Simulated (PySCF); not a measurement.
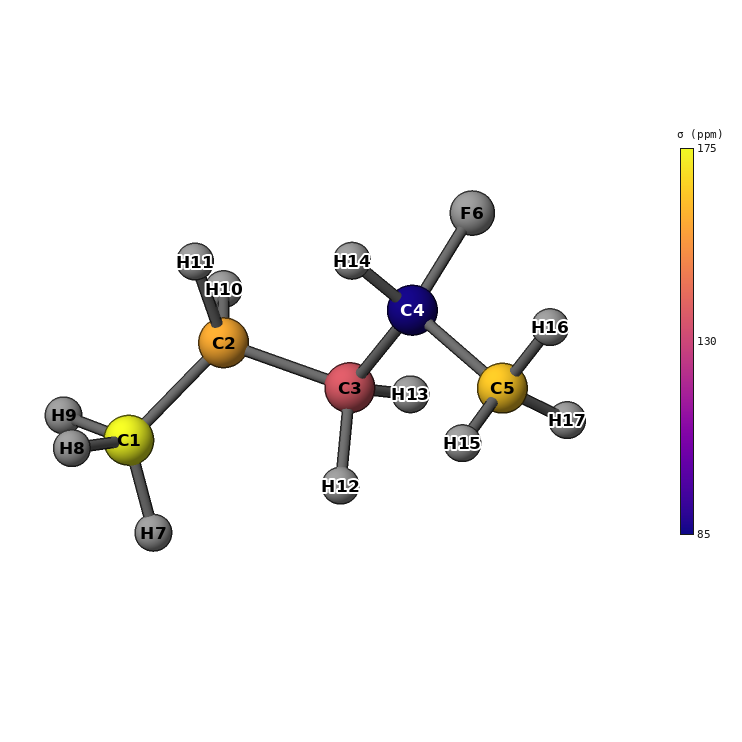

Atoms are coloured by their isotropic NMR shieldings (C only, the others grey). Geometry: a frame of a GFN2-xTB molecular-dynamics simulation, not a minimum. Method: GIAO PBE0/pcSseg-1 NMR shielding, non-relativistic, gas phase (PySCF 2.14.0).

> Which C atom is the most shielded (lowest chemical shift)?

C1 (174.6 ppm).

> Which C atom is the least shielded (highest chemical shift)?

C4 (86.4 ppm).

> How wide is the range of C shifts?

88.2 ppm.

List the isotropic NMR shieldings of the C atoms.

```
atom  σ (ppm)
  C1    174.6
  C2    158.3
  C3    136.6
  C4     86.4
  C5    164.8
```

Run time: the PBE0/pcSseg-1 NMR shielding run behind this (17 atoms in its input) took 51 s of wall time on one thread (processor not recorded).
